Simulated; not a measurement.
Input

```
crystal:
  lattice:
    - [3.7126655257, -2.3898814189, 0.0]
    - [3.7126655257, 2.3898814189, 0.0]
    - [-0.9958342092, 0.0, 10.1143739146]
  atoms:
    - { symbol: Cd, position: [0.362676, 0.637324, 0.0] }
    - { symbol: Hg, position: [0.996147, 0.282026, 0.670631] }
    - { symbol: Hg, position: [0.717974, 0.003853, 0.329369] }
    - { symbol: Se, position: [0.51102, 0.48898, 0.5] }
    - { symbol: Se, position: [0.94663, 0.534447, 0.154075] }
    - { symbol: Se, position: [0.465553, 0.05337, 0.845925] }
basis:
  ecutwfc: 420
kpoints:
  mp_grid: { grid: [8, 8, 4] }
hamiltonian:
  xc: pbe
scf:
  occupations: { method: gaussian, width: 0.02 }
output:
  forces: true
  stress: true
  eigenvalues: true
  write_density: true
  write_potential: true
  elf: true
  volumetric_format: npy
relax:
  adjacent_minimum: "off"
  f_tol: 0.01
  max_steps: 30
  cell: { stress_tol: 0.1, fix: [volume] }
```

Command:

```sh
dft run input.yaml --threads 4 --pin off --max-ram 8192MiB --backend cpu --events-out ev --progress --plain --runs-dir out
```

Below, planes, directions and counts refer to the conventional cell (a = 7.33 Å, b = 4.87 Å, c = 10.11 Å, α = 90.00°, β = 96.07°, γ = 90.00°).

The fields are those of the run's last geometry, not of the input's.

Space group C2; a structure generated by program, which may or may not match a known phase; changed on purpose from its base cell (volume × 1.03, shape and atoms relaxed).

These are results of an electronic-structure code, DFT PBE, scalar-relativistic, plane waves, PAW, not measurements.

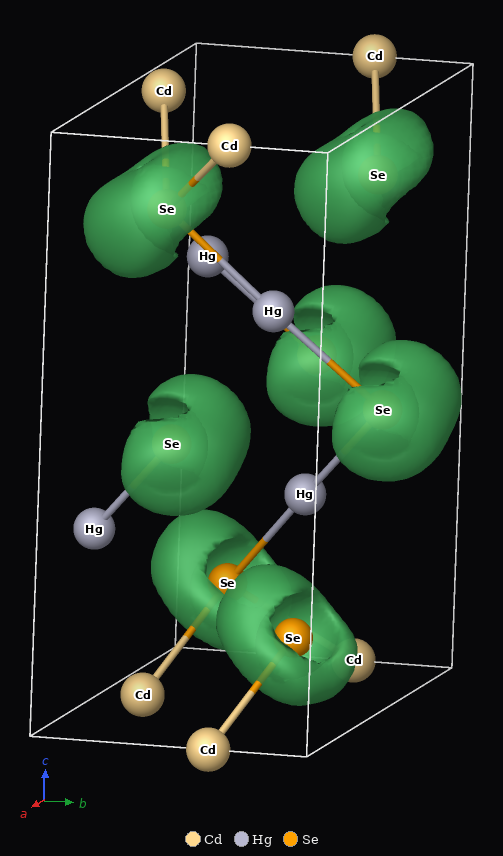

CdHg₂Se₃. Isosurface of the ELF at 0.75 (green), seen slightly off an axis. Only the valence region is drawn (cores and ρ < 0.01 e/Å³ removed). Sticks mark near contacts.

### Describe the localisation domains.

At this value the surface marks out six regions wrapped around Se (the valence shell of each), counted in one cell of 12 atoms. Any copies at cell faces, edges or corners count once.

Values along some short contacts:
Hg–Se (2.51 Å): the ELF is about 0.45 at the midpoint. Cd–Se (2.68 Å): the ELF is about 0.40 at the midpoint and 0.15 at its lowest between the atoms.

The PBE fixed-volume relaxation behind this (6 atoms in its input) took 78 s of wall time on 4 threads of Intel Xeon 6975P-C (Granite Rapids), with a peak memory of 1.1 GiB. The host was shared with other jobs. The program was a development build.
